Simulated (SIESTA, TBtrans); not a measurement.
# 9 atomic layers of AlAs(001), As-terminated, between Au(100) leads (relaxed at zero bias, lead layers held): electron transport, part 2 of 3

Aim: how much does the transmission of 9 atomic layers of AlAs(001), As-terminated, between Au(100) leads (relaxed at zero bias, lead layers held) hang on the level of theory, and what does each level cost? The current runs along the third cell vector; the first and last atoms are layers of the leads.

SIESTA 5.4.2 and TBtrans 5.4.2; PBE, numerical atomic orbitals (DZP), PseudoDojo norm-conserving files converted to PSML; other levels are named step by step (the session's first sound run).

So far. Step 2 (Relaxing the channel): The path lists 6 of the run's 7 geometries; the energy of the last one is missing from the table. From the first geometry to the last the energy changes by -0.372 eV. Step 3 (The electrode): SIESTA lists orbital radii in bohr. The longest on the lead's atoms, 6.13 bohr, is 3.24 Å, so two such orbitals overlap up to 6.49 Å; the nearest atoms of layers two apart are 10.63 Å apart. The projectors of the pseudopotentials let the Hamiltonian reach a little farther than the overlap.

**4. Self-consistent junction, 0 V, case PBE, DZP, periodic**

This step: PBE, numerical atomic orbitals (DZP), PseudoDojo norm-conserving files converted to PSML; periodic run of the junction (SIESTA 5.4.2).

System of this step: 9 atomic layers of AlAs(001), As-terminated, between Au(100) leads as built, then relaxed. The cell holds 35 atoms: 26 Au, 5 As and 4 Al. Its edges and angles: a = 4.170 Å, b = 4.170 Å, c = 39.385 Å, α = 90.0°, β = 90.0°, γ = 90.0°. Regions: left electrode layer, 8 atoms (8 Au); scattering region, 19 atoms (10 Au, 5 As and 4 Al); right electrode layer, 8 atoms (8 Au). The structure's axis is c.

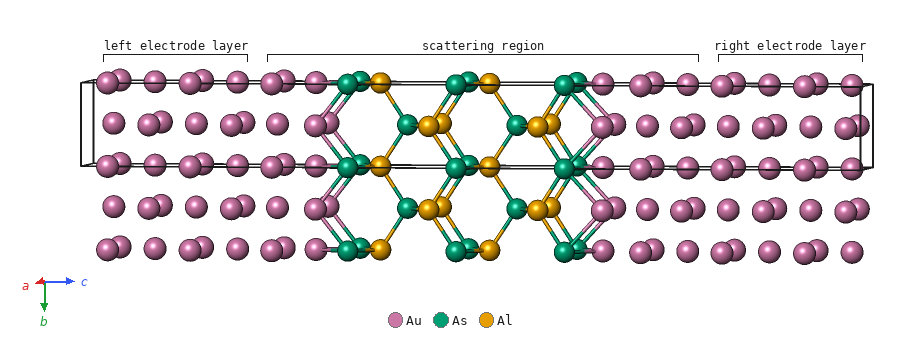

The cell of this step (gold pink, arsenic teal, aluminium orange). 1×2×1 cells are drawn. Some periodic images of atoms are drawn too.

The junction runs as a periodic cell, and its Hamiltonian is saved for the transmission.

DEV.fdf reads:

```
SystemLabel DEV
NumberOfAtoms 35
NumberOfSpecies 3
%block ChemicalSpeciesLabel
  1 79 Au
  2 33 As
  3 13 Al
%endblock ChemicalSpeciesLabel
LatticeConstant 1.0 Ang
%block LatticeVectors
  4.170000 0.000000 0.000000
  0.000000 4.170000 0.000000
  0.000000 0.000000 39.384954
%endblock LatticeVectors
AtomicCoordinatesFormat Ang
%block AtomicCoordinatesAndAtomicSpecies
  0.000000 0.000000 1.042500 1
  2.085000 2.085000 1.042500 1
  2.085000 0.000000 3.127500 1
  0.000000 2.085000 3.127500 1
  0.000000 0.000000 5.212500 1
  2.085000 2.085000 5.212500 1
  2.085000 0.000000 7.297500 1
  0.000000 2.085000 7.297500 1
  -0.000000 -0.000000 9.336282 1
  2.085000 2.085000 9.311682 1
  2.085000 -0.000000 11.263143 1
  -0.000000 2.085000 11.546944 1
  0.000000 0.000000 13.176898 2
  2.085000 -0.000000 14.522052 3
  2.085000 2.085000 15.885661 2
  0.000000 2.085000 17.268445 3
  -0.000000 0.000000 18.649466 2
  2.085000 -0.000000 20.030836 3
  2.085000 2.085000 21.414629 2
  -0.000000 2.085000 22.777916 3
  0.000000 0.000000 24.123339 2
  2.085000 0.000000 25.755474 1
  0.000000 2.085000 26.038073 1
  0.000000 -0.000000 27.976344 1
  2.085000 2.085000 28.003993 1
  2.085000 -0.000000 30.041101 1
  -0.000000 2.085000 30.043744 1
  0.000000 0.000000 32.087454 1
  2.085000 2.085000 32.087454 1
  2.085000 0.000000 34.172454 1
  0.000000 2.085000 34.172454 1
  0.000000 0.000000 36.257454 1
  2.085000 2.085000 36.257454 1
  2.085000 0.000000 38.342454 1
  0.000000 2.085000 38.342454 1
%endblock AtomicCoordinatesAndAtomicSpecies
XC.Functional GGA
XC.Authors PBE
PAO.BasisSize DZP
PAO.EnergyShift 0.01 Ry
PAO.SplitNorm 0.15
Mesh.Cutoff 300 Ry
ElectronicTemperature 300 K
Spin non-polarized
MaxSCFIterations 200
SCF.MustConverge true
SCF.DM.Tolerance 0.0001
SCF.H.Tolerance 0.001 eV
SCF.Mixer.Method Pulay
SCF.Mixer.Weight 0.05
SCF.Mixer.History 10
WriteMullikenPop 1
%block kgrid.MonkhorstPack
  6 0 0 0.0
  0 6 0 0.0
  0 0 2 0.0
%endblock kgrid.MonkhorstPack
%block TS.Elecs
  Left
  Right
%endblock TS.Elecs
%block TS.Elec.Left
  HS ELEC.TSHS
  DM-init bulk
  chemical-potential Left
  semi-inf-direction -A3
  electrode-position 1
  bulk true
  Eta 0.0001 eV
  Out-of-core true
  tbt.Out-of-core false
%endblock TS.Elec.Left
%block TS.Elec.Right
  HS ELEC.TSHS
  DM-init bulk
  chemical-potential Right
  semi-inf-direction +A3
  electrode-position end -1
  bulk true
  Eta 0.0001 eV
  Out-of-core true
  tbt.Out-of-core false
%endblock TS.Elec.Right
%block TS.ChemPots
  Left
  Right
%endblock TS.ChemPots
%block TS.ChemPot.Left
  mu V/2
  contour.eq
    begin
      C-Left
      T-Left
    end
%endblock TS.ChemPot.Left
%block TS.Contour.C-Left
  part circle
  from -130.0 eV + V/2 to -10 kT + V/2
  points 40
  method g-legendre
%endblock TS.Contour.C-Left
%block TS.Contour.T-Left
  part tail
  from prev to inf
  points 10
  method g-fermi
%endblock TS.Contour.T-Left
%block TS.ChemPot.Right
  mu -V/2
  contour.eq
    begin
      C-Right
      T-Right
    end
%endblock TS.ChemPot.Right
%block TS.Contour.C-Right
  part circle
  from -130.0 eV - V/2 to -10 kT - V/2
  points 40
  method g-legendre
%endblock TS.Contour.C-Right
%block TS.Contour.T-Right
  part tail
  from prev to inf
  points 10
  method g-fermi
%endblock TS.Contour.T-Right
TS.Elecs.Neglect.Principal true
TS.Contours.Eq.Pole 2.5 eV
%block TS.Contours.nEq
  neq
%endblock TS.Contours.nEq
%block TS.Contour.nEq.neq
  part line
  from -|V|/2 - 5 kT to |V|/2 + 5 kT
  delta 0.02 eV
  method mid-rule
%endblock TS.Contour.nEq.neq
Diag.ParallelOverK true
SaveElectrostaticPotential true
DM.UseSaveDM true
SolutionMethod diagon
TS.HS.Save true
```

Command:

```console
$ OMP_NUM_THREADS=1 mpirun -n 4 siesta DEV.fdf > periodic.scf0.out
```

What it wrote:

```text
[set-up: chosen lines alone; mixer, timer, moment and ruler lines and repeats of a warning are left out throughout]
                           *  WELCOME TO SIESTA  *
reinit: Reading from file DEV.fdf
reinit: System Label: DEV
Semicore shell(s) with  8 electrons included in the valence for Au
Semicore shell(s) with 10 electrons included in the valence for As
# WARNING: This information might be incomplete!
siesta: System type = bulk
initatomlists: Number of atoms, orbitals, and projectors:     35   636   812
redata: Spin configuration                          = none
redata: Mesh Cutoff                                 =   300.0000 Ry
redata: Max. number of SCF Iter                     =      200
Total number of electrons:   581.000000
siesta: k-grid: Number of k-points = 46
Attempting to read DM from file... Failed...
InitMesh: MESH = 48 x 48 x 432 = 995328
InitMesh: Mesh cutoff (required, used) =   300.000   332.513 Ry
[...]
iscf     Eharris(eV)        E_KS(eV)     FreeEng(eV)     dDmax    Ef(eV) dHmax(eV)
   scf:    1  -110694.066849  -116555.646793  -116555.724730  1.708462 -0.294951369.581282
   scf:    2   158755.686305   -35587.123459   -35587.155644 21.251032  0.050984**********
   scf:    3  -115249.053754  -119027.264069  -119027.314025 21.491316 -1.047872104.219752
   scf:    4  -119467.657413  -119432.655987  -119432.688167  0.773690 -1.179665 22.045203
   scf:    5  -119382.447572  -119426.154030  -119426.182219  0.125833 -1.225445 33.659726
   scf:    6  -119458.782655  -119450.995260  -119451.022005  0.116406 -1.283058 12.586865
   scf:    7  -119511.128754  -119486.364465  -119486.379739  0.373246 -1.711678 10.093888
   scf:    8  -119495.377462  -119495.371510  -119495.390047  0.293400 -2.025833 10.502093
   scf:    9  -119495.888115  -119495.764846  -119495.784423  0.043469 -2.090325  9.830854
   scf:   10  -119497.331173  -119496.738447  -119496.756738  0.020465 -2.156190  5.565513
   scf:   11  -119497.326307  -119497.601658  -119497.616897  0.032364 -2.236781  2.217904
   scf:   12  -119497.643535  -119497.672268  -119497.688103  0.015599 -2.222578  0.913584
   scf:   13  -119497.683908  -119497.688351  -119497.704296  0.013133 -2.230265  0.321021
   scf:   14  -119497.687944  -119497.690353  -119497.706279  0.003481 -2.235914  0.365385
   scf:   15  -119497.690774  -119497.692330  -119497.708274  0.002567 -2.242915  0.331881
   scf:   16  -119497.693781  -119497.694139  -119497.710189  0.003057 -2.248351  0.149736
   scf:   17  -119497.695529  -119497.695112  -119497.711131  0.001560 -2.253991  0.094923
   scf:   18  -119497.695727  -119497.695498  -119497.711504  0.001986 -2.256503  0.040659
   scf:   19  -119497.695552  -119497.695534  -119497.711531  0.000377 -2.258036  0.042439
   scf:   20  -119497.695662  -119497.695603  -119497.711585  0.000707 -2.259159  0.020116
   scf:   21  -119497.695656  -119497.695632  -119497.711608  0.000623 -2.259989  0.004772
   scf:   22  -119497.695644  -119497.695638  -119497.711614  0.000174 -2.260175  0.004896
   scf:   23  -119497.695649  -119497.695644  -119497.711620  0.000200 -2.260320  0.004914
   scf:   24  -119497.695659  -119497.695652  -119497.711624  0.000265 -2.260246  0.001841
   scf:   25  -119497.695660  -119497.695656  -119497.711626  0.000154 -2.260242  0.001198
   scf:   26  -119497.695660  -119497.695658  -119497.711626  0.000070 -2.260237  0.001011
   scf:   27  -119497.695661  -119497.695659  -119497.711626  0.000051 -2.260287  0.000759
SCF Convergence by DM+H criterion
max |DM_out - DM_in|         :     0.0000506440
max |H_out - H_in|      (eV) :     0.0007593457
SCF cycle converged after 27 iterations
[...]
siesta: E_KS(eV) =          -119497.6957
[...]
Max    0.300062    constrained
[...]
siesta: Final energy (eV):
siesta:  Band Struct. =  -18807.856186
siesta:       Kinetic =   40521.210221
siesta:       Hartree =  188538.929760
siesta:         Edftu =       0.000000
siesta:       Eso     =       0.000000
siesta:    Ext. field =       0.000000
siesta:         Exch. =  -20515.872444
siesta:         Corr. =   -1252.962549
siesta:     Bulk bias =       0.000000
siesta:   Exch.-corr. =  -21768.834993
siesta:  Ion-electron = -420889.039808
siesta:       Ion-ion =   94100.039161
siesta:       Ekinion =       0.000000
siesta: D3 dispersion =       0.000000
siesta:         Total = -119497.695659
siesta:         Fermi =      -2.260287
[...]
WARNING: BASIS_ENTHALPY and BASIS_HARRIS_ENTHALPY files are deprecated. They will be removed in future releases.
[...]
Job completed
Job completed
```

Elapsed: 6 min, on 4 MPI ranks of Arm Neoverse V1, shared host; peak memory 1.4 GiB.

Numbers from this step:

```
free energy  : -119497.7116 eV
Fermi energy : -2.260 eV
orbitals     : 636
lead step    : -0.02243 eV
```

This run is periodic; the leads' self-energies come in only at the next step. Counted from each run's Fermi level, the end layer's on-site energies lie 0.022 eV from those of the bulk electrode, a small step on average.

**5. T(E) at 0 V, case PBE, DZP, periodic**

This step: PBE, numerical atomic orbitals (DZP), PseudoDojo norm-conserving files converted to PSML; Hamiltonian of the periodic cell between leads' self-energies (TBtrans 5.4.2).

T(E) comes from the Green function of the saved Hamiltonian with both leads attached, energy by energy.

TBT.fdf reads:

```
TS.Voltage 0 eV
TBT.HS DEV.TSHS
%block TBT.k
  12 0 0 0.0
  0 12 0 0.0
  0 0 1 0.0
%endblock TBT.k
%block TBT.Contour.line
  from -1.02 eV to 1.02 eV
  delta 0.04 eV
  method mid-rule
%endblock TBT.Contour.line
TBT.T.Bulk true
TBT.DOS.Gf true
TBT.T.Eig 0
TBT.Elecs.Eta 0.0001 eV
%include DEV.fdf
```

Command:

```console
$ OMP_NUM_THREADS=1 mpirun -n 4 tbtrans TBT.fdf > periodic.tbt0.out
```

What it wrote:

```text
[set-up: chosen lines alone; mixer, timer, moment and ruler lines and repeats of a warning are left out throughout]
                           *  WELCOME TO TBtrans  *
reinit: Reading from file TBT.fdf
reinit: System Label: DEV
tbt: Number of transport k-points = 74
tbt: Electronic temperature (reference)             =  300.0000 K
tbt: No applied bias
tbt:           >> Electrodes <<
tbt: >> Left
tbt:   Chemical shift                               =    0.000000 eV
tbt:   Electronic temperature                       =  300.000000 K
tbt:   Electrode self-energy imaginary Eta          =  0.1000E-03 eV
tbt: >> Right
tbt:   Chemical shift                               =    0.000000 eV
tbt:   Electronic temperature                       =  300.000000 K
tbt:   Electrode self-energy imaginary Eta          =  0.1000E-03 eV
ts:              >> TBtrans contour <<
 Left principal cell is perfect!
 Right principal cell is perfect!
Region (19): [A]-device
  [ 9 -- 27 ]
  [ 1 -- 8 ]
  [ 9 -- 14 ]
  [ 28 -- 35 ]
  [ 21 -- 27 ]
Region (4): [TRI] device region
tbt: [memory] sum of electrode and sparse: 11.084 MB
tbt: Estimated file size of DEV.TBT.nc: 9.209 MB
[...]
Currents (ensure entire Fermi function window):
Left -> Right, V [V] / I [A]:  0.00000     V /  0.00000     A
Left -> Right, V [V] / P [W]:  0.00000     V /  0.00000     W
```

It took 6.2 min on 4 MPI ranks; peak memory 0.22 GiB.

This step gave:

* transmission at the Fermi level: 0.02093
* open channels of the lead: 1.923
* conductance: 0.02260 G₀
* conductance per area: 1.01e13 S/m²

One spin. Transmission against energy, zero at the Fermi level:

```csv
energy (eV),transmission
-1.000,0.0634
-0.840,0.0398
-0.680,0.0222
-0.520,0.0241
-0.400,0.0318
-0.360,0.0474
-0.240,0.0316
-0.160,0.0489
-0.080,0.0254
0.000,0.0209
0.080,0.0223
0.120,0.0332
0.240,0.0372
0.320,0.0475
0.400,0.0310
0.520,0.0315
0.680,0.0441
0.840,0.0728
0.920,0.101
1.000,0.0855
```

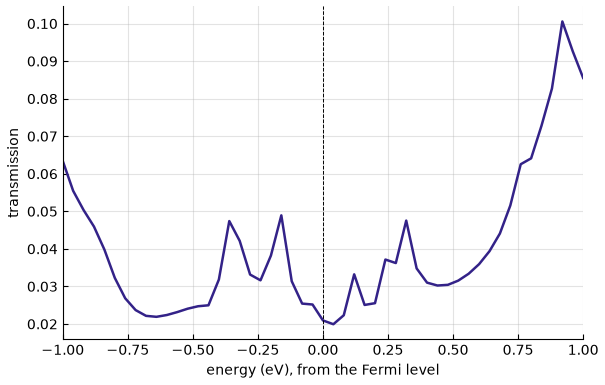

Transmission, plotted against energy.

At the mean Fermi level; k in fractions of b1, b2. Transmission by k, the first 40 of 74 rows:

```csv
k1,k2,weight,t
-0.4167,0,0.01389,0.09237
-0.3333,0,0.01389,0.06817
-0.25,0,0.01389,0.06228
-0.1667,0,0.01389,0.04869
-0.08333,0,0.01389,0.08189
0,0,0.006944,0.2356
0.5,0,0.006944,0.1169
-0.4167,0.08333,0.01389,0.02079
-0.3333,0.08333,0.01389,0.01373
-0.25,0.08333,0.01389,0.007836
-0.1667,0.08333,0.01389,0.02967
-0.08333,0.08333,0.01389,0.04878
0,0.08333,0.01389,0.08155
0.08333,0.08333,0.01389,0.04878
0.1667,0.08333,0.01389,0.02967
0.25,0.08333,0.01389,0.007836
0.3333,0.08333,0.01389,0.01373
0.4167,0.08333,0.01389,0.02079
0.5,0.08333,0.01389,0.02662
-0.4167,0.1667,0.01389,6.07e-4
-0.3333,0.1667,0.01389,0.00209
-0.25,0.1667,0.01389,0.003999
-0.1667,0.1667,0.01389,0.005734
-0.08333,0.1667,0.01389,0.0315
0,0.1667,0.01389,0.04752
0.08333,0.1667,0.01389,0.0315
0.1667,0.1667,0.01389,0.005734
0.25,0.1667,0.01389,0.003999
0.3333,0.1667,0.01389,0.00209
0.4167,0.1667,0.01389,6.07e-4
0.5,0.1667,0.01389,0.003181
-0.4167,0.25,0.01389,0.007059
-0.3333,0.25,0.01389,0.003824
-0.25,0.25,0.01389,4.18e-4
-0.1667,0.25,0.01389,0.003978
-0.08333,0.25,0.01389,0.007748
0,0.25,0.01389,0.06211
0.08333,0.25,0.01389,0.007748
0.1667,0.25,0.01389,0.003978
0.25,0.25,0.01389,4.18e-4
```

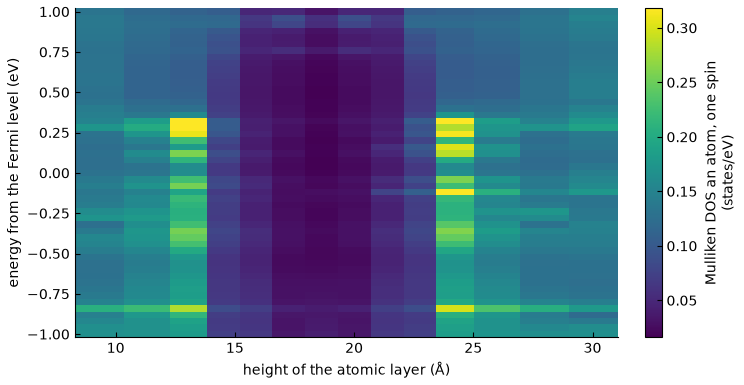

Mulliken DOS an atom, one spin over height of the atomic layer and energy from the Fermi level.

One spin. The open channels of the lead by energy, zero at the Fermi level:

```csv
energy (eV),open channels of the lead
-1.000,1.62
-0.920,1.62
-0.800,1.62
-0.720,1.67
-0.600,1.70
-0.520,1.76
-0.400,1.78
-0.320,1.76
-0.200,1.81
-0.120,1.87
0.000,1.92
0.120,1.87
0.200,1.92
0.320,1.98
0.400,1.98
0.480,1.92
0.600,1.98
0.720,2.01
0.800,2.06
0.880,2.06
1.000,2.15
```

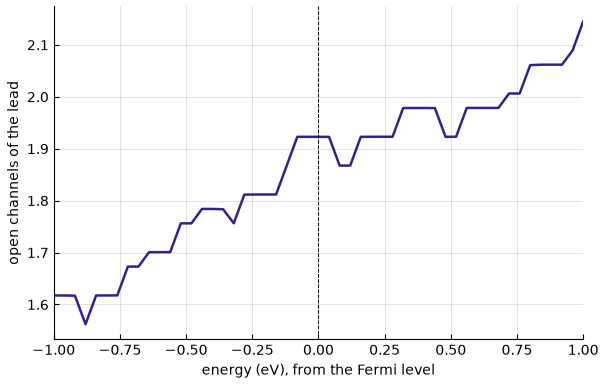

Open channels of the lead against energy.

One spin; device region. Density of states, device against energy, zero at the Fermi level; read off at these points:

```csv
energy (eV),"density of states, device (states/eV)"
-1.000,2.42
-0.840,3.11
-0.680,2.07
-0.520,1.99
-0.400,2.41
-0.360,2.46
-0.240,2.35
-0.120,2.57
-0.080,2.35
0.000,1.94
0.080,2.02
0.120,2.30
0.240,2.46
0.280,2.78
0.400,1.88
0.520,1.72
0.680,1.73
0.840,1.88
1.000,1.93
```

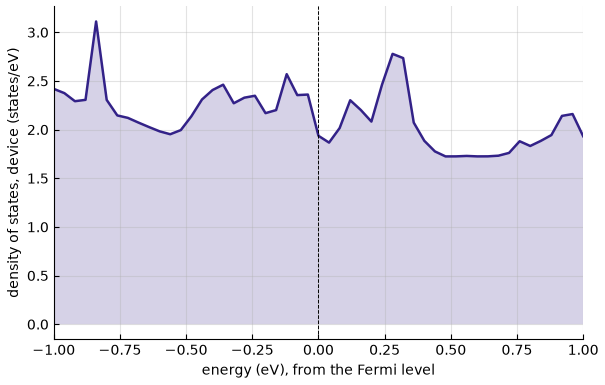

Density of states, device against energy.

The conductance is 0.0226 G0. By hand: With G0 = 2e²/h = 77.48 µS, G = 0.0226 × 77.48 µS = 1.75 µS, a resistance of 571 kΩ a cell. Per area that is a resistance of 0.0993 Ω µm². The largest transmission lies at normal incidence, 0.24.

**6. Self-consistent junction, 0 V, case basis SZP**

This step: PBE, numerical atomic orbitals (SZP), PseudoDojo norm-conserving files converted to PSML; periodic run of the junction (SIESTA 5.4.2).

Changed here: basis SZP. A smaller basis is cheaper as a rule and a larger one more complete; the conductance shows what that is worth. The electrode was run again at this level first.

Edit DEV.fdf of step 4 so:

```diff
@@ -54,3 +54,3 @@
 XC.Authors PBE
-PAO.BasisSize DZP
+PAO.BasisSize SZP
 PAO.EnergyShift 0.01 Ry
```

Command:

```console
$ OMP_NUM_THREADS=1 mpirun -n 4 siesta DEV.fdf > szp.scf0.out
```

What it wrote:

```text
[...]
initatomlists: Number of atoms, orbitals, and projectors:     35   444   812
siesta: k-grid: Number of k-points = 46
Attempting to read DM from file... Failed...
InitMesh: MESH = 48 x 48 x 432 = 995328
[...]
iscf     Eharris(eV)        E_KS(eV)     FreeEng(eV)     dDmax    Ef(eV) dHmax(eV)
[...]
scf:   24  -119482.922403  -119482.922403  -119482.938875  0.000040 -2.261021  0.003015
   scf:   25  -119482.922404  -119482.922404  -119482.938877  0.000035 -2.261178  0.002825
   scf:   26  -119482.922410  -119482.922407  -119482.938878  0.000136 -2.261234  0.000555
   scf:   27  -119482.922407  -119482.922407  -119482.938878  0.000009 -2.261242  0.000517
[...]
SCF Convergence by DM+H criterion
max |DM_out - DM_in|         :     0.0000089266
max |H_out - H_in|      (eV) :     0.0005166426
SCF cycle converged after 27 iterations
siesta:         Total = -119482.922407
siesta:         Fermi =      -2.261242
Job completed
```

Wall time 2.6 min (4 MPI ranks); peak memory 1.2 GiB.

Numbers from this step:

```
free energy  : -119482.9389 eV
Fermi energy : -2.261 eV
orbitals     : 444
lead step    : -0.01584 eV
```

Counted from each run's Fermi level, the end layer's on-site energies lie 0.016 eV from those of the bulk electrode, a small step on average. The largest force on an atom between the electrode layers is 0.83 eV/Å.

(Continued in part 3 of 3.)

[Logs are printed without paths, hosts, clocks, repeated set-up lines and the standing remarks that a program may print on its own settings, such as how far it seeks lower states.]

[Hosts, paths, dates, database ids (printed as entryN), source tags and the programs' standing remarks are cut or masked in the printed files.]

[The hand estimate by Mott's formula is printed only where it lies within 25 % of the full integral.]
